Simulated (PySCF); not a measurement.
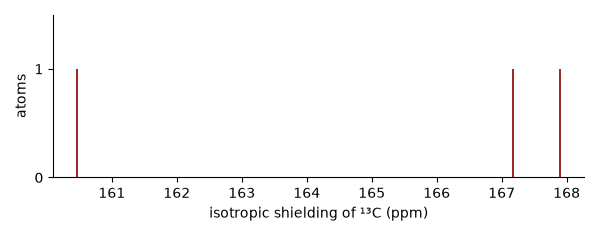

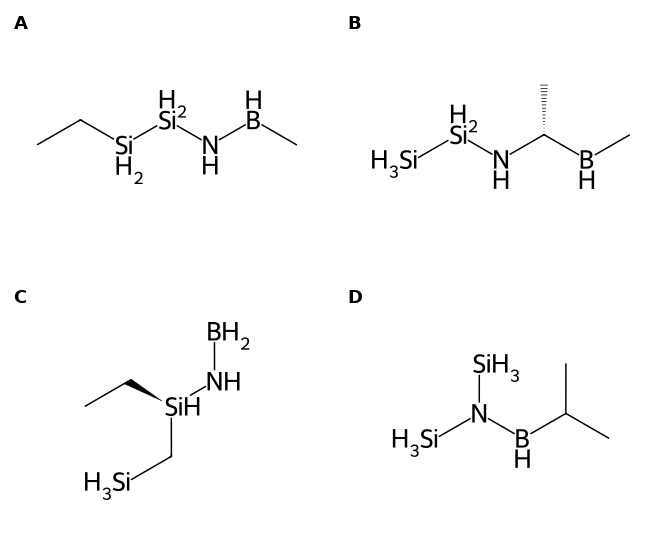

The sticks are computed shieldings of one of the molecules, for one fixed geometry (GFN2-xTB) with near-equal lines merged to their mean. Low shielding means a high chemical shift. Method: GIAO PBE0/pcSseg-1 NMR shielding, non-relativistic, gas phase (PySCF 2.14.0).

### Match the spectrum to a structure.

D, `CC(C)BN([SiH3])[SiH3]`. Its 3 C atoms give lines at 160.5, 167.2, 167.9 ppm.

The geometry is semi-empirical. Around B, Si such bond lengths and angles can be off by a tenth of an ångström or more and by several degrees, and values that hang on the shape move with them.

Cost: 4 timed runs behind this (PBE0/pcSseg-1 NMR shielding; inputs of 21 atoms) took 57 to 80 s of wall time each, on one thread of Arm Neoverse N1. The hosts were shared with other jobs.
